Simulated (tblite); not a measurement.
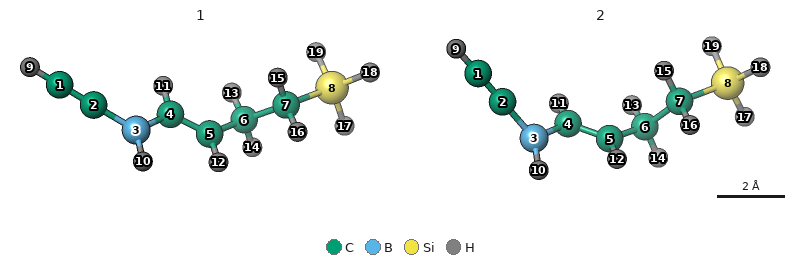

Two geometries of C$_{6}$H$_{11}$BSi, drawn at one scale. One is the start of a relaxation, the other its converged end. A ball-and-stick model, seen at a tilt.

Method: GFN2-xTB geometry optimisation, gas phase (tblite). 

### Which geometry has the lower energy?

Structure 1 is the relaxed one. The largest move after the best rigid fit is that of H9, 1.11 Å. Largest moves by element: H 1.11 Å, C 0.72 Å, B 0.44 Å, Si 0.27 Å. Among the contacts that change: C2–B3 1.557 → 1.505 Å, C7–Si8 1.852 → 1.902 Å, C7–H16 1.137 → 1.092 Å, C7–H15 1.133 → 1.092 Å. Among the angles between lasting bonds that change: B3–C4–C5 115.1° → 123.5°, C6–C5–H12 121.1° → 114.8°, C4–C5–C6 119.4° → 125.6°. Groups turn about B3–C4 by about 35°. After 148 geometry steps the energy has fallen by 10.8 kcal/mol. The run took 1.7 s on 1 thread of Arm Neoverse N1 (shared host).
